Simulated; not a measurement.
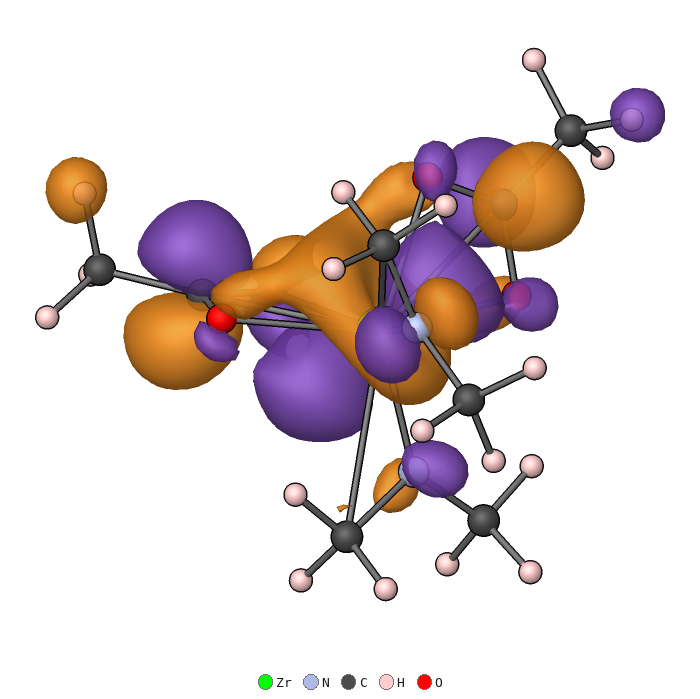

Figure. C8H18N2O4Zr (cis-Zr(NMe2)2(OAc)2). One frontier orbital at ±0.1 Å⁻³ᐟ² (orange and purple are the two phases), seen at a tilt.

Geometry: PBE-D4/def2-SVP; core potentials replace the inner electrons of Zr.

Theory: RKS PBE0-D4/def2-TZVP.

```xyz
33

Zr   -0.1282    0.0482   -0.0675
N    -0.3637   -0.3915    1.9015
C     0.1101    0.7335    2.6890
C    -0.8745   -1.4970    2.6769
H    -0.6985    1.1915    3.3092
H     0.5028    1.5457    2.0302
H     0.9451    0.4504    3.3763
H    -1.2061   -2.3098    2.0032
H    -0.0984   -1.9099    3.3676
H    -1.7415   -1.1913    3.3118
N     1.9135    0.0948   -0.2594
C     2.4832    0.6737   -1.4632
C     2.9216   -0.3090    0.7007
H     3.1054    1.5747   -1.2403
H     1.6860    0.9883   -2.1701
H     3.1356   -0.0534   -2.0055
H     2.4496   -0.7532    1.5997
H     3.6142   -1.0744    0.2717
H     3.5585    0.5502    1.0292
O    -2.2070    0.9832   -0.5602
C    -1.6603    2.1275   -0.6255
C    -2.4426    3.3548   -1.0083
O    -0.3916    2.2283   -0.3838
H    -3.5251    3.1888   -0.8625
H    -2.2581    3.5680   -2.0821
H    -2.0919    4.2311   -0.4315
O    -0.7972   -2.0955   -0.3801
C    -0.7790   -1.9437   -1.6506
C    -1.1362   -3.0790   -2.5697
O    -0.4143   -0.8077   -2.1206
H    -1.9043   -3.7230   -2.1037
H    -0.2297   -3.6978   -2.7343
H    -1.4776   -2.6964   -3.5482
```

**Which orbital is it: HOMO or LUMO?**

The LUMO, at −0.64 eV. By Hirshfeld shares it lies mainly on Zr1 (about 35 %), C21 (about 15 %) and C28 (about 10 %).

The PBE0-D4/def2-TZVP single point behind this (33 atoms in its input) took 3.9 s (wall time) on one NVIDIA H100 GPU, with 2 threads of AMD EPYC 7R13. Launch command: `dft run in.yaml --threads 2 --pin off --events-out ev --progress --plain --max-ram 22528MiB --backend cuda --devices 0, --max-vram 18GiB`. The host and GPU were shared, so the time is rough. The program was a development build.
